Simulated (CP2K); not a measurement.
# 3-formylpyrrole: bond lengths and angles

3-formylpyrrole (C₅H₅NO), its geometry optimised with PBE in CP2K. Hydrogen atoms carry no label.

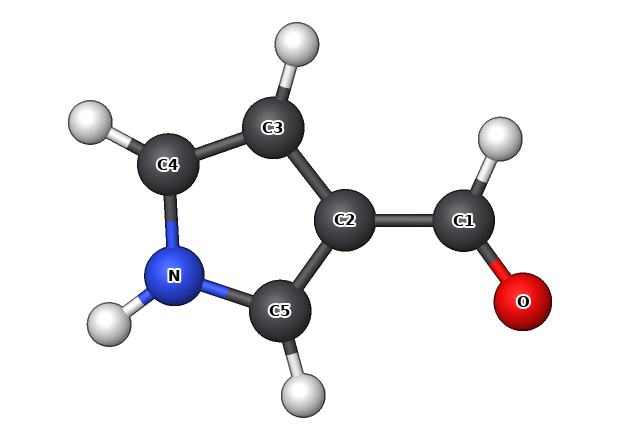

All atoms other than hydrogen lie in one plane, to within 0.01 Å. Among the bonds without hydrogen the shortest is an O–C bond with 1.233 Å, the longest a C–C bond with 1.457 Å.

| bond | length (Å) |
| --- | --- |
| O–C1 | 1.233 |
| C1–C2 | 1.457 |
| C2–C3 | 1.435 |
| C2–C5 | 1.396 |
| C3–C4 | 1.377 |
| C4–N | 1.387 |
| N–C5 | 1.363 |

```
   angle  degrees
 O–C1–C2    125.1
C1–C2–C3    126.9
C1–C2–C5    125.9
C3–C2–C5    107.2
C2–C3–C4    107.5
 C3–C4–N    107.4
 C4–N–C5    110.6
 C2–C5–N    107.3
```

Cost of the run (CP2K, relaxation, PBE, C5H5NO, 12 atoms, basis TZV2P-MOLOPT): 2.4 min of wall time on 2 threads of Arm Neoverse V2, shared host.
